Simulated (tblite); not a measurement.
# Frequency calculation, with input and output: GaBr3Cl (charge −1)

System: GaBr3Cl, charge −1, SMILES [Cl][Ga-]([Br])([Br])[Br].
Method: GFN2-xTB harmonic vibrations, gas phase (tblite 0.8.0).

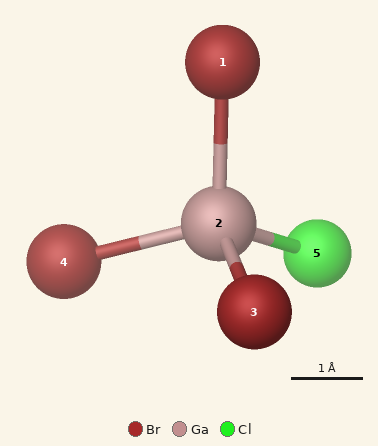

The input geometry (ball-and-stick view, seen at a tilt; atoms are numbered from 1 in the order of the input). Sticks mark near contacts.

**Input file**
```
{"job": {"kind": "ir", "xc": "GFN2-xTB", "basis": "xTB"}, "charge": -1, "multiplicity": 1}
Br     0.238717    -2.181062     0.259493
Ga     0.058324     0.029046    -0.556248
Br    -1.975316     0.943006     0.227734
Br     1.835678     1.298312     0.347083
Cl     0.124503     0.053822    -2.705570
```

The first line tells a small driver script what to run in tblite; the rest is the geometry in Å.

Command:
```bash
OMP_NUM_THREADS=1 python <driver script> task.json out
```

**Output**
```
mode    cm-1     km/mol
  1      66.8      1.82
  2      66.9      1.82
  3      97.1     23.32
  4     104.7     15.69
  5     104.7     15.71
  6     199.3      3.90
  7     250.9     45.72
  8     251.2     45.63
  9     323.4     77.46
ZPE 8.763  H(298)-E 33.684  G(298)-E -86.557 kJ/mol  S 403.29 J/(mol K)
```

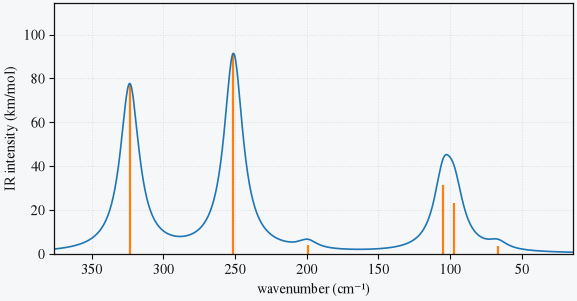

Harmonic infrared spectrum, unscaled: sticks (degenerate modes added up, dark ones marked on the axis) with a Lorentzian envelope of 16 cm⁻¹ full width, scaled to the tallest stick. 9 modes from 67 to 323 cm⁻¹, none imaginary. The strongest line is at 251 cm⁻¹ (91 km/mol). All modes, in cm⁻¹ (km/mol): 67 (1.8), 67 (1.8), 97 (23), 105 (15.7), 105 (15.7), 199 (3.9), 251 (46), 251 (46), 323 (77).

**Summary**

| quantity | value |
| --- | --- |
| outcome | converged |
| total energy | −505.2852 eV |
| zero-point energy | 2.0940 kcal/mol |
| hardware | 1 CPU thread, shared host |
| peak memory | 0.31 GiB |

The GFN2-xTB harmonic vibrations run behind this (5 atoms in its input) took 0.21 s on one thread of Arm Neoverse V1. The machine was shared with other jobs.
